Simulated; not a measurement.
# STM images of two layers of 2H-MoTe₂

Constant-current images of two layers of 2H-MoTe₂, simulated with r²SCAN-D4, 18 × 18 k-points in the plane, at a sample bias of −0.8 V and +0.8 V. Heights count from the topmost atom.

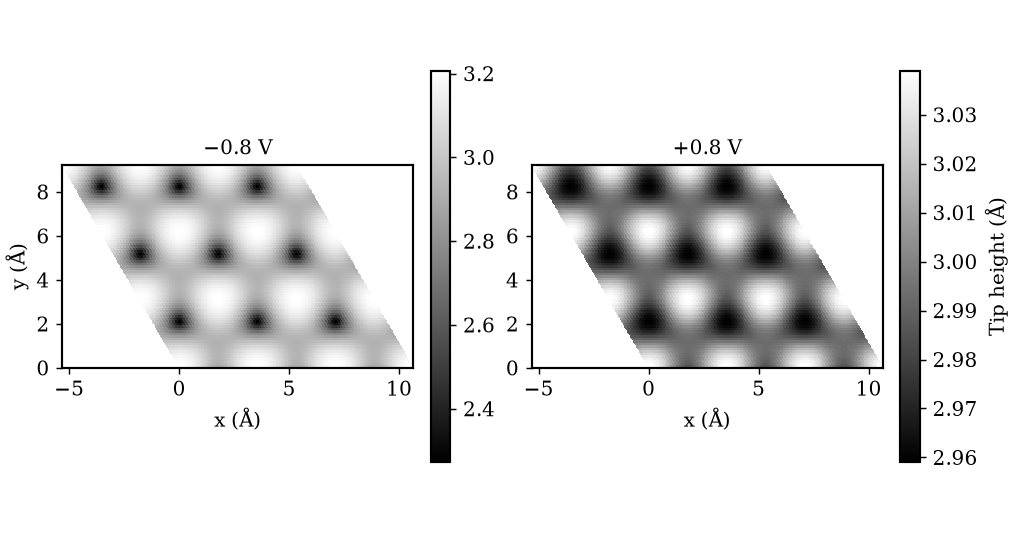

At −0.8 V, where electrons tunnel out of filled states of the sample, the tip stands highest between the atoms, and its height varies by 0.94 Å. At +0.8 V, where electrons tunnel into empty states of the sample, the tip stands highest between the atoms, and its height varies by 0.08 Å. Both polarities show the maximum at the same kind of site. The images rest on the density of states at the tip's centre (Tersoff–Hamann), without a real tip's shape or forces.

Measured cost: 36 s on 4 threads of Intel Xeon 6975P-C (Granite Rapids), shared host (SCF and DOS, r2SCAN-D4, Te2Mo, 6 atoms, k-mesh 18×18×1, cutoff 500 eV).
